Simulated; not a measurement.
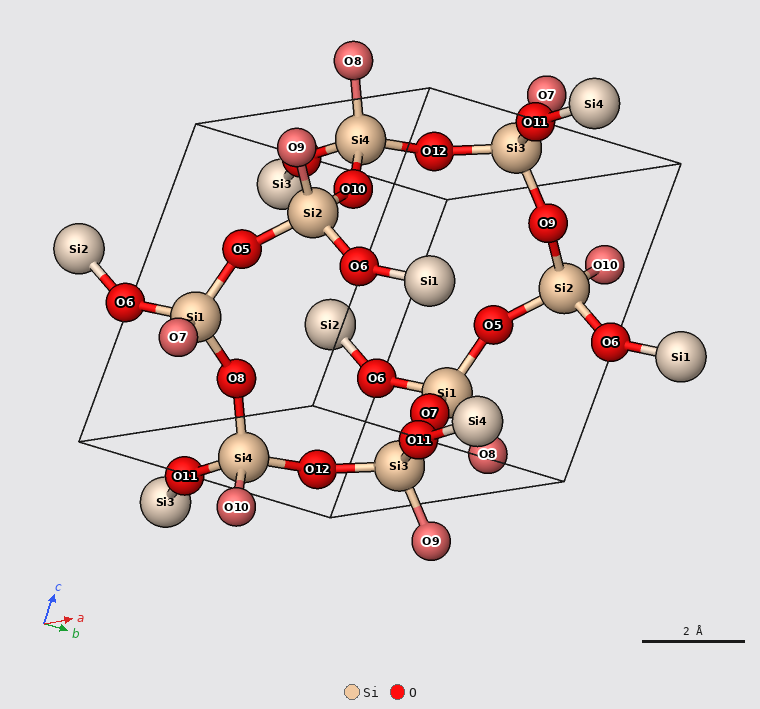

Fig. 1: The input geometry (ball-and-stick view of the reduced cell, seen at an oblique angle; neighbours outside the cell are drawn fainter; atoms are numbered from 1 in the order of the input).

# Geometry relaxation of SiO$_{2}$ (part 1 of 3)

- system: SiO$_{2}$ (Imm2, 12 atoms in the cell)
- method: DFT PBE, scalar-relativistic, plane waves, PAW, no spin polarisation

The structure was made by a generator, so it may or may not be a known phase. Figures and captions count atoms from 1; the log counts them from 0 in places.

What the program printed
```
Engine: dft, x86_64-unknown-linux-gnu
Pseudopotentials: kind: paw
Pseudopotential: Si, paw, valence charge 4, recommended cutoff 420 eV (normal), Si.paw
Pseudopotential: O, paw, valence charge 6, recommended cutoff 420 eV (normal), O.paw
Functional definition: PBE
  parameter kappa = 0.804
  parameter beta = 0.06672455060314922
  exchange = pbe_x(kappa = kappa, mu = beta*pi^2/3)
  correlation = pbe_c(beta = beta)
Crystal: 12 atoms, lattice volume = 199.135 Å³
Basis set: ecut = 420 eV, 3885 PW (Γ), exchange–correlation on 96×96×96 points (8 copies of the dense FFT grid, shifted against one another)
Bands: 44, of which v1, the nominal top of the filled ones, is band 32 counted from 1 (31 counted from 0)
Symmetry: 4 space group operations
Space group: Imm2 (ITA 44), of the structure as read, at distance tolerance 5.8e-5 Å
k-points: 46 of 216 (time reversal used)
Non-local potential: Si, projectors of the file, l = 0: 2, l = 1: 2, l = 2: 2
Non-local potential: O, projectors of the file, l = 0: 2, l = 1: 2, l = 2: 1
PAW form: soft (Blöchl's): semilocal exchange-correlation on the pseudo side does not see the compensation charge
PAW one-centre angular grid: Si, 110 points (default); XC on 64 Gauss nodes
PAW one-centre angular grid: O, 110 points (default); XC on 64 Gauss nodes
Initial density: superposition of atomic densities (neutral atoms: chi_scale 0, normalization atom), corrected by the library's trained network
Initial wavefunctions: pseudopotential atomic-orbital guess
Functional: x = pbe(κ = 0.804, μ = 0.2195149727645171), c = pbe(β = 0.06672455060314922)
SCF iter   1: F=—  HF=-7096.371163 eV  |F-HF|=—  |Δ(HF+E_count)|=         —  Δρ=1.22e-3  dr2=1.98e-3  ethr=1.77e-3  ⟨swp⟩=4.7  Hψ=8662  notcnv=0  defer=438
preconditioner: auto → Resta (q_TF=auto, 2.258 Å⁻¹)  ε∞=2.7  [insulator: Δε(μ)=5.495 eV  Ē_g=16.374 eV  n_scr=44 (ndim 8)  ℏωp=21.1 eV  f_vac=0.304  ε∞_Penn≈2.7]
SCF iter   2: F=—  HF=-7096.373460 eV  |F-HF|=—  |Δ(HF+E_count)|=   2.30e-3  Δρ=5.64e-4  dr2=2.83e-4  ethr=3.09e-6  ⟨swp⟩=3.0  Hψ=3851  notcnv=0  defer=459
SCF iter   3: F=—  HF=-7096.373932 eV  |F-HF|=—  |Δ(HF+E_count)|=   4.71e-4  Δρ=2.62e-4  dr2=8.98e-5  ethr=4.43e-7  ⟨swp⟩=2.0  Hψ=2874  notcnv=0  defer=460
SCF iter   4: F=—  HF=-7096.373994 eV  |F-HF|=—  |Δ(HF+E_count)|=   6.26e-5  Δρ=3.99e-5  dr2=3.70e-6  ethr=1.40e-7  ⟨swp⟩=2.0  Hψ=3144  notcnv=0  defer=460
SCF iter   5: F=—  HF=-7096.373993 eV  |F-HF|=—  |Δ(HF+E_count)|=   1.06e-6  Δρ=2.49e-5  dr2=9.24e-7  ethr=5.78e-9  ⟨swp⟩=2.0  Hψ=3113  notcnv=0  defer=460
SCF iter   6: F=—  HF=-7096.373993 eV  |F-HF|=—  |Δ(HF+E_count)|=   2.48e-7  Δρ=9.05e-6  dr2=1.34e-7  ethr=1.44e-9  ⟨swp⟩=2.0  Hψ=3178  notcnv=0  defer=460
SCF iter   7: F=-7096.373993 eV  HF=-7096.373993 eV  |F-HF|=1.09e-9  |Δ(HF+E_count)|=   4.32e-8  Δρ=1.52e-6  dr2=5.73e-9  ethr=1.56e-10  ⟨swp⟩=15.8  Hψ=12193  notcnv=0
SCF 1 converged in 7 iterations: F = -7096.373993 eV  dr2 = 5.73e-9
  greatest PAW one-centre occupation: 0.860 electrons in one spin orbital (limit 2), on the O atom at site 11 (counted from 0), in its partial waves of l = 0
relax step   1: F+E_penalty+E_count = -7096.37399310 eV  Δ(F+E_penalty+E_count) = +0.000e0 eV  max|allowed force component| = 1.055e-3 eV/Å  Δτ_max = 0.0000 Å  P = -0.008 GPa  Ω = 199.135 Å³  (7 SCF iters, dr2 threshold 1.00e-7 eV, accepted)
Crystal: 12 atoms, lattice volume = 199.127 Å³
Initial density: handed on by an earlier stage of this run
Initial wavefunctions: those handed on with the density
iter 1 solved again at ethr=4.00e-10 eV; its pass at ethr=3.10e-3 eV (dr2=2.56e-7 eV) is discarded
SCF iter   1: F=—  HF=-7096.374001 eV  |F-HF|=—  |Δ(HF+E_count)|=         —  Δρ=1.45e-5  dr2=2.72e-7  ethr=4.00e-10  ⟨swp⟩=2.5  Hψ=7482  notcnv=0
preconditioner: auto → Resta (q_TF=auto, 2.258 Å⁻¹)  ε∞=2.7  [insulator: Δε(μ)=5.520 eV  Ē_g=16.370 eV  n_scr=44 (ndim 8)  ℏωp=21.1 eV  f_vac=0.303  ε∞_Penn≈2.7]
SCF iter   2: F=—  HF=-7096.374017 eV  |F-HF|=—  |Δ(HF+E_count)|=   1.54e-5  Δρ=7.57e-6  dr2=6.25e-8  ethr=4.00e-10  ⟨swp⟩=2.0  Hψ=2900  notcnv=0  defer=1
SCF iter   3: F=—  HF=-7096.374017 eV  |F-HF|=—  |Δ(HF+E_count)|=  5.98e-10  Δρ=2.71e-6  dr2=1.10e-8  ethr=9.77e-11  ⟨swp⟩=2.1  Hψ=2784  notcnv=0  defer=1
SCF iter   4: F=—  HF=-7096.374017 eV  |F-HF|=—  |Δ(HF+E_count)|=  8.00e-10  Δρ=5.52e-7  dr2=5.07e-10  ethr=1.72e-11  ⟨swp⟩=2.0  Hψ=2965  notcnv=0  defer=1
SCF iter   5: F=-7096.374017 eV  HF=-7096.374017 eV  |F-HF|=1.21e-10  |Δ(HF+E_count)|=  2.26e-10  Δρ=3.31e-7  dr2=1.61e-10  ethr=1.00e-12  ⟨swp⟩=7.6  Hψ=9750  notcnv=0
SCF 2 converged in 5 iterations: F = -7096.374017 eV  dr2 = 1.61e-10
relax step   2: F+E_penalty+E_count = -7096.37401668 eV  Δ(F+E_penalty+E_count) = -2.358e-5 eV  max|allowed force component| = 1.295e-3 eV/Å  Δτ_max = 0.0001 Å  P = -0.004 GPa  Ω = 199.127 Å³  energy of the carried Pulay correction = +2.235e-5 eV  (5 SCF iters, dr2 threshold 4.17e-10 eV, accepted)
Crystal: 12 atoms, lattice volume = 199.107 Å³
iter 1 solved again at ethr=4.41e-9 eV; its pass at ethr=3.10e-3 eV (dr2=2.83e-6 eV) is discarded
SCF iter   1: F=—  HF=-7096.374063 eV  |F-HF|=—  |Δ(HF+E_count)|=         —  Δρ=4.93e-5  dr2=3.03e-6  ethr=4.41e-9  ⟨swp⟩=2.8  Hψ=7492  notcnv=0  defer=210
preconditioner: auto → Resta (q_TF=auto, 2.258 Å⁻¹)  ε∞=2.7  [insulator: Δε(μ)=5.520 eV  Ē_g=16.371 eV  n_scr=44 (ndim 8)  ℏωp=21.1 eV  f_vac=0.303  ε∞_Penn≈2.7]
SCF iter   2: F=—  HF=-7096.374078 eV  |F-HF|=—  |Δ(HF+E_count)|=   1.49e-5  Δρ=2.61e-5  dr2=7.41e-7  ethr=4.41e-9  ⟨swp⟩=2.3  Hψ=2733  notcnv=0  defer=211
SCF iter   3: F=—  HF=-7096.374078 eV  |F-HF|=—  |Δ(HF+E_count)|=   4.79e-8  Δρ=8.70e-6  dr2=1.07e-7  ethr=1.16e-9  ⟨swp⟩=2.0  Hψ=2850  notcnv=0  defer=211
SCF iter   4: F=—  HF=-7096.374078 eV  |F-HF|=—  |Δ(HF+E_count)|=   2.04e-8  Δρ=1.84e-6  dr2=4.43e-9  ethr=1.67e-10  ⟨swp⟩=2.0  Hψ=3004  notcnv=0  defer=211
SCF iter   5: F=—  HF=-7096.374078 eV  |F-HF|=—  |Δ(HF+E_count)|=   2.45e-9  Δρ=7.31e-7  dr2=7.84e-10  ethr=6.92e-12  ⟨swp⟩=2.0  Hψ=3101  notcnv=0  defer=211
SCF iter   6: F=-7096.374078 eV  HF=-7096.374078 eV  |F-HF|=1.00e-11  |Δ(HF+E_count)|=  4.55e-11  Δρ=2.17e-7  dr2=8.82e-11  ethr=1.00e-12  ⟨swp⟩=8.4  Hψ=12447  notcnv=0
SCF 3 converged in 6 iterations: F = -7096.374078 eV  dr2 = 8.82e-11
  greatest PAW one-centre occupation: 0.860 electrons in one spin orbital (limit 2), on the O atom at site 4 (counted from 0), in its partial waves of l = 0
relax step   3: F+E_penalty+E_count = -7096.37407754 eV  Δ(F+E_penalty+E_count) = -6.087e-5 eV  max|allowed force component| = 1.545e-3 eV/Å  Δτ_max = 0.0005 Å  P = +0.003 GPa  Ω = 199.107 Å³  energy of the carried Pulay correction = +8.085e-5 eV  (6 SCF iters, dr2 threshold 1.05e-10 eV, accepted)
Crystal: 12 atoms, lattice volume = 199.080 Å³
iter 1 solved again at ethr=4.51e-7 eV; its pass at ethr=3.10e-3 eV (dr2=2.88e-4 eV) is discarded
SCF iter   1: F=—  HF=-7096.374341 eV  |F-HF|=—  |Δ(HF+E_count)|=         —  Δρ=4.91e-4  dr2=3.21e-4  ethr=4.51e-7  ⟨swp⟩=3.1  Hψ=8114  notcnv=0  defer=460
preconditioner: auto → Resta (q_TF=auto, 2.258 Å⁻¹)  ε∞=2.7  [insulator: Δε(μ)=5.520 eV  Ē_g=16.371 eV  n_scr=44 (ndim 8)  ℏωp=21.1 eV  f_vac=0.302  ε∞_Penn≈2.7]
SCF iter   2: F=—  HF=-7096.374261 eV  |F-HF|=—  |Δ(HF+E_count)|=   8.06e-5  Δρ=2.54e-4  dr2=7.91e-5  ethr=4.51e-7  ⟨swp⟩=2.1  Hψ=2934  notcnv=0  defer=250
SCF iter   3: F=—  HF=-7096.374259 eV  |F-HF|=—  |Δ(HF+E_count)|=   1.33e-6  Δρ=3.03e-5  dr2=1.14e-6  ethr=1.24e-7  ⟨swp⟩=2.0  Hψ=2811  notcnv=0  defer=231
SCF iter   4: F=—  HF=-7096.374179 eV  |F-HF|=—  |Δ(HF+E_count)|=   8.05e-5  Δρ=2.15e-5  dr2=6.58e-7  ethr=1.78e-9  ⟨swp⟩=2.0  Hψ=3252  notcnv=0  defer=229
SCF iter   5: F=—  HF=-7096.374179 eV  |F-HF|=—  |Δ(HF+E_count)|=   1.52e-7  Δρ=3.65e-6  dr2=1.82e-8  ethr=1.03e-9  ⟨swp⟩=2.0  Hψ=3026  notcnv=0  defer=229
SCF iter   6: F=—  HF=-7096.374179 eV  |F-HF|=—  |Δ(HF+E_count)|=   2.20e-8  Δρ=7.40e-7  dr2=9.59e-10  ethr=2.85e-11  ⟨swp⟩=2.3  Hψ=2844  notcnv=0  defer=229
SCF iter   7: F=—  HF=-7096.374179 eV  |F-HF|=—  |Δ(HF+E_count)|=  2.80e-10  Δρ=4.25e-7  dr2=2.82e-10  ethr=1.00e-12  ⟨swp⟩=12.8  Hψ=12770  notcnv=0
SCF iter   8: F=-7096.374179 eV  HF=-7096.374179 eV  |F-HF|=3.64e-12  |Δ(HF+E_count)|=  3.46e-11  Δρ=8.41e-8  dr2=1.97e-11  ethr=1.00e-12  ⟨swp⟩=4.5  Hψ=6535  notcnv=0
SCF 4 converged in 8 iterations: F = -7096.374179 eV  dr2 = 1.97e-11
relax step   4: F+E_penalty+E_count = -7096.37417868 eV  Δ(F+E_penalty+E_count) = -1.011e-4 eV  max|allowed force component| = 5.332e-4 eV/Å  Δτ_max = 0.0054 Å  P = -0.000 GPa  Ω = 199.080 Å³  energy of the carried Pulay correction = +1.601e-4 eV  (8 SCF iters, dr2 threshold 1.49e-10 eV, accepted)
Crystal: 12 atoms, lattice volume = 199.056 Å³
Basis set: ecut = 420 eV, 3893 PW (Γ), exchange–correlation on 96×96×96 points (8 copies of the dense FFT grid, shifted against one another)
iter 1 solved again at ethr=5.45e-7 eV; its pass at ethr=3.10e-3 eV (dr2=3.48e-4 eV) is discarded
SCF iter   1: F=—  HF=-7096.374436 eV  |F-HF|=—  |Δ(HF+E_count)|=         —  Δρ=5.43e-4  dr2=3.86e-4  ethr=5.45e-7  ⟨swp⟩=3.3  Hψ=8069  notcnv=0  defer=460
preconditioner: auto → Resta (q_TF=auto, 2.258 Å⁻¹)  ε∞=2.7  [insulator: Δε(μ)=5.519 eV  Ē_g=16.370 eV  n_scr=44 (ndim 8)  ℏωp=21.1 eV  f_vac=0.302  ε∞_Penn≈2.7]
SCF iter   2: F=—  HF=-7096.374343 eV  |F-HF|=—  |Δ(HF+E_count)|=   9.28e-5  Δρ=2.82e-4  dr2=9.58e-5  ethr=5.45e-7  ⟨swp⟩=2.2  Hψ=2984  notcnv=0  defer=272
SCF iter   3: F=—  HF=-7096.374336 eV  |F-HF|=—  |Δ(HF+E_count)|=   7.21e-6  Δρ=3.01e-5  dr2=1.05e-6  ethr=1.50e-7  ⟨swp⟩=2.0  Hψ=2805  notcnv=0  defer=227
SCF iter   4: F=—  HF=-7096.374257 eV  |F-HF|=—  |Δ(HF+E_count)|=   7.91e-5  Δρ=1.52e-5  dr2=3.32e-7  ethr=1.64e-9  ⟨swp⟩=2.0  Hψ=3180  notcnv=0  defer=224
SCF iter   5: F=—  HF=-7096.374257 eV  |F-HF|=—  |Δ(HF+E_count)|=   6.56e-8  Δρ=3.76e-6  dr2=2.09e-8  ethr=5.19e-10  ⟨swp⟩=2.0  Hψ=3045  notcnv=0  defer=224
SCF iter   6: F=—  HF=-7096.374257 eV  |F-HF|=—  |Δ(HF+E_count)|=   1.96e-8  Δρ=5.13e-7  dr2=6.67e-10  ethr=3.27e-11  ⟨swp⟩=2.0  Hψ=2732  notcnv=0  defer=224
SCF iter   7: F=—  HF=-7096.374257 eV  |F-HF|=—  |Δ(HF+E_count)|=  7.31e-10  Δρ=2.39e-7  dr2=9.63e-11  ethr=1.04e-12  ⟨swp⟩=2.0  Hψ=2865  notcnv=0  defer=224
SCF iter   8: F=—  HF=-7096.374257 eV  |F-HF|=—  |Δ(HF+E_count)|=  5.46e-12  Δρ=1.47e-7  dr2=3.35e-11  ethr=1.00e-12  ⟨swp⟩=2.5  Hψ=2877  notcnv=0  defer=224
SCF iter   9: F=—  HF=-7096.374257 eV  |F-HF|=—  |Δ(HF+E_count)|=  1.09e-11  Δρ=6.39e-8  dr2=6.34e-12  ethr=1.00e-12  ⟨swp⟩=1.0  Hψ=1800  notcnv=0  defer=224
SCF iter  10: F=-7096.374257 eV  HF=-7096.374257 eV  |F-HF|=0.00e0  |Δ(HF+E_count)|=    0.00e0  Δρ=1.39e-8  dr2=3.16e-13  ethr=1.00e-12  ⟨swp⟩=12.7  Hψ=12813  notcnv=0
SCF 5 converged in 10 iterations: F = -7096.374257 eV  dr2 = 3.16e-13
relax step   5: F+E_penalty+E_count = -7096.37425661 eV  Δ(F+E_penalty+E_count) = -7.793e-5 eV  max|allowed force component| = 8.465e-4 eV/Å  Δτ_max = 0.0059 Å  P = -0.008 GPa  Ω = 199.056 Å³  energy of the carried Pulay correction = +2.302e-4 eV  (10 SCF iters, accepted)
Initial wavefunctions: pseudopotential atomic-orbital guess (no wavefunctions were taken with the density)
iter 1 solved again at ethr=3.74e-8 eV; its pass at ethr=3.10e-3 eV (dr2=2.39e-5 eV) is discarded
SCF iter   1: F=—  HF=-7096.374065 eV  |F-HF|=—  |Δ(HF+E_count)|=         —  Δρ=2.63e-5  dr2=5.40e-8  ethr=3.74e-8  ⟨swp⟩=4.0  Hψ=14274  notcnv=0  defer=459
preconditioner: auto → Resta (q_TF=auto, 2.258 Å⁻¹)  ε∞=2.7  [insulator: Δε(μ)=5.519 eV  Ē_g=16.389 eV  n_scr=44 (ndim 8)  ℏωp=21.1 eV  f_vac=0.302  ε∞_Penn≈2.7]
SCF iter   2: F=—  HF=-7096.374066 eV  |F-HF|=—  |Δ(HF+E_count)|=   7.47e-7  Δρ=1.33e-5  dr2=1.36e-8  ethr=8.44e-11  ⟨swp⟩=3.0  Hψ=3830  notcnv=0  defer=453
SCF iter   3: F=—  HF=-7096.374092 eV  |F-HF|=—  |Δ(HF+E_count)|=   2.61e-5  Δρ=1.27e-6  dr2=1.50e-9  ethr=2.12e-11  ⟨swp⟩=3.0  Hψ=3358  notcnv=0  defer=456
SCF iter   4: F=—  HF=-7096.374092 eV  |F-HF|=—  |Δ(HF+E_count)|=   7.30e-8  Δρ=1.72e-7  dr2=2.36e-11  ethr=2.34e-12  ⟨swp⟩=2.0  Hψ=3120  notcnv=0  defer=457
SCF iter   5: F=—  HF=-7096.374092 eV  |F-HF|=—  |Δ(HF+E_count)|=  3.40e-10  Δρ=6.47e-8  dr2=5.45e-12  ethr=1.00e-12  ⟨swp⟩=17.6  Hψ=14567  notcnv=0
SCF iter   6: F=-7096.374092 eV  HF=-7096.374092 eV  |F-HF|=0.00e0  |Δ(HF+E_count)|=  2.55e-11  Δρ=3.26e-8  dr2=1.78e-12  ethr=1.00e-12  ⟨swp⟩=5.5  Hψ=7785  notcnv=0
SCF 6 converged in 6 iterations: F = -7096.374092 eV  dr2 = 1.78e-12
relax step   6: F+E_penalty+E_count = -7096.37409198 eV  Δ(F+E_penalty+E_count) = +1.646e-4 eV  max|allowed force component| = 8.371e-4 eV/Å  Δτ_max = 0.0000 Å  P = -0.010 GPa  Ω = 199.056 Å³  stress off target by 1.77e-2 GPa  SCF on the basis re-selected at this cell (its energy is not comparable with the rows above)  (6 SCF iters)
basis re-selected at this cell: Δ(F+E_penalty+E_count) = +1.646e-4 eV, ΔP = -0.002 GPa vs the last step (what re-selecting the basis moved, of the pressure what is left beyond the Pulay correction that the steps carried, after the strain that the cell walked since its last selection, with what the two solves' SCF thresholds leave and, on support functions, any second-order correction that the steps lacked; it is no measure of the basis error at this ecutwfc). This SCF's stress stands 1.77e-2 GPa from its target on what of the cell is left free (relax.cell.stress_tol is 1.00e-2 GPa) and its largest allowed force component is 8.37e-4 eV/Å (relax.f_tol is 1.00e-3 eV/Å): not within both, so this SCF does not close the relaxation
Crystal: 12 atoms, lattice volume = 199.000 Å³
iter 1 solved again at ethr=4.03e-7 eV; its pass at ethr=3.10e-3 eV (dr2=2.58e-4 eV) is discarded
```

A run of the PBE cell relaxation behind this (12 atoms in its input) needed 2.3 min on one thread of Intel Xeon Platinum 8259CL (Skylake/Cascade Lake), with a peak memory of 0.62 GiB. Command: `dft run input.yaml --threads 1 --pin off --max-ram 2560MiB --backend cpu --events-out ev --progress --plain --runs-dir out`. The host was shared with other jobs. The program was a development build.
